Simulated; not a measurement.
# Formation energy of Na_B in BN

Na on a B site (Na_B) in BN (P6₃mc), in a supercell of 128 atoms. The total energies were computed with r²SCAN. Formation energies are given with chemical potentials of the pure elements. For B that is the B-rich limit. Other conditions shift all charge states alike, by an amount that depends on the compounds of Na too. The solid line is the lowest formation energy, dotted lines continue each charge state, and the slope is the charge.

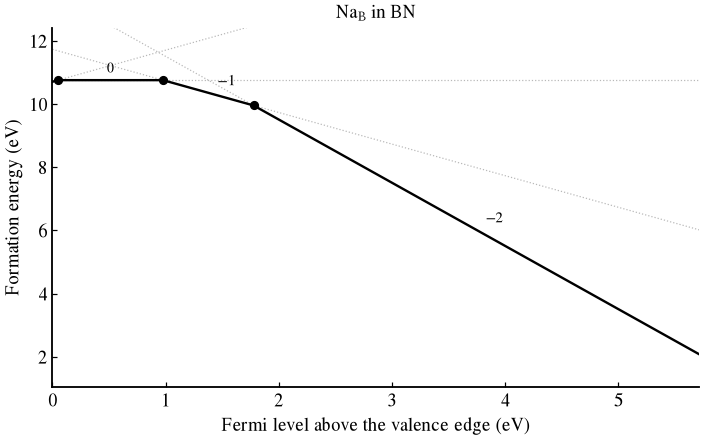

From the valence edge to the conduction edge the lowest charge state goes +1 → 0 → −1 → −2. The transition levels are ε(+1/0) = 0.05 eV, ε(0/−1) = 0.98 eV and ε(−1/−2) = 1.78 eV, counted from the valence edge. ε(+1/0) lies so close to a band edge that a cell of 128 atoms can't tell it from a shallow level.

Charge states from +1 to −2 were run. Charged states carry corrections for the periodic images and the potential's zero, of up to 1.10 eV. The gap is 5.72 eV in r²SCAN, as a rule still less than the measured one. The chemical potential of Na is that of the pure element; where a compound with the host's elements holds it more firmly, the true limit is lower, which raises all these energies alike and leaves the levels alone.

Wall times in the study that this comes from, which may hold more runs than are used here, all on 4 threads of Arm Neoverse V1, shared host:

| run | level | formula | atoms | charge | k-mesh | cutoff | runs | wall time |
| --- | --- | --- | --- | --- | --- | --- | --- | --- |
| relaxation of atoms | r2SCAN | NaB63N64 | 128 | -2 | 1×1×1 | 500 eV | 1 | 3.9 min |
| relaxation of atoms | r2SCAN, spin-polarised | NaB63N64 | 128 | -1 | 1×1×1 | 500 eV | 1 | 16 min |
| relaxation of atoms | r2SCAN | NaB63N64 | 128 | 0 | 1×1×1 | 500 eV | 1 | 7 min |
| relaxation of atoms | r2SCAN, spin-polarised | NaB63N64 | 128 | 0 | 1×1×1 | 500 eV | 1 | 16 min |
| relaxation of atoms | r2SCAN, spin-polarised | NaB63N64 | 128 | +1 | 1×1×1 | 500 eV | 2 | 14 to 15 min each |
| relaxation of atoms | r2SCAN | BN | 16 | 0 | 2×2×2 | 500 eV | 1 | 4.6 s |
| SCF and bands | r2SCAN | BN | 4 | 0 | 12×12×7 | 500 eV | 2 | 5.5 to 5.6 s each |
| SCF, from a saved state | r2SCAN | NaB63N64 | 128 | -2 | 2×2×2 | 500 eV | 1 | 3.9 min |
| SCF, from a saved state | r2SCAN | NaB63N64 | 128 | 0 | 2×2×2 | 500 eV | 5 | 4.6 to 5.1 min each |
| SCF and fields at the nuclei, from a saved state | r2SCAN, spin-polarised | NaB63N64 | 128 | -1 | 2×2×2 | 500 eV | 1 | 9.8 min |
| SCF and fields at the nuclei, from a saved state | r2SCAN, spin-polarised | NaB63N64 | 128 | 0 | 2×2×2 | 500 eV | 1 | 10 min |
| SCF and fields at the nuclei, from a saved state | r2SCAN, spin-polarised | NaB63N64 | 128 | +1 | 2×2×2 | 500 eV | 2 | 9 to 9.1 min each |
| SCF | r2SCAN | BN | 16 | 0 | 4×4×4 | 500 eV | 1 | 6.1 s |
| place-levels (post-processing) | r2SCAN | NaB63N64 | 128 | 0 | – | – | 1 | 1 s |

Each time is that of one step. Some steps read the files of earlier runs, which need not all be listed here.
